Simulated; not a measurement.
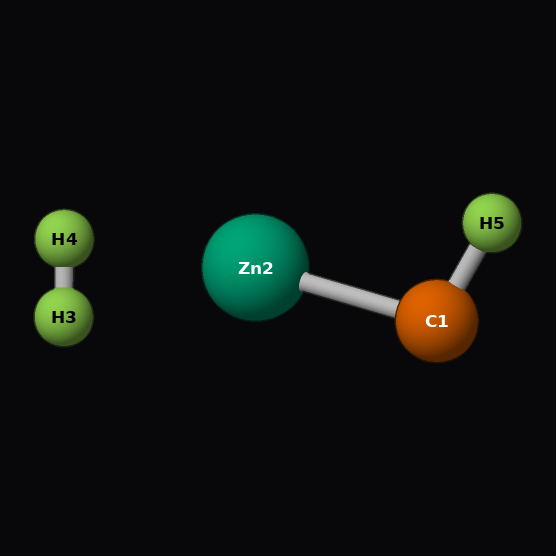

The questions are on Mulliken charges. Charge +1, singlet. Computed geometry: PBE0-D4/def2-TZVP optimisation. No frequency run is at hand to confirm it as a minimum. Method: RKS PBE0-D4/def2-TZVP.

### Which atom carries the highest charge (most positive or least negative)?

Zn2 (0.54 e).

### And the lowest?

C1 (0.00 e).

List the Mulliken charges.

```csv
atom,value (e)
C1,0.00
Zn2,0.54
H3,0.13
H4,0.13
H5,0.21
```

Mulliken values depend strongly on the basis set and can even reverse the polarity of a bond.

Run time: the PBE0-D4/def2-TZVP run behind this (5 atoms in its input) needed 4.2 s (wall time) on 2 threads of Intel Xeon 6975P-C. The host was shared with other jobs. The program was a development build.
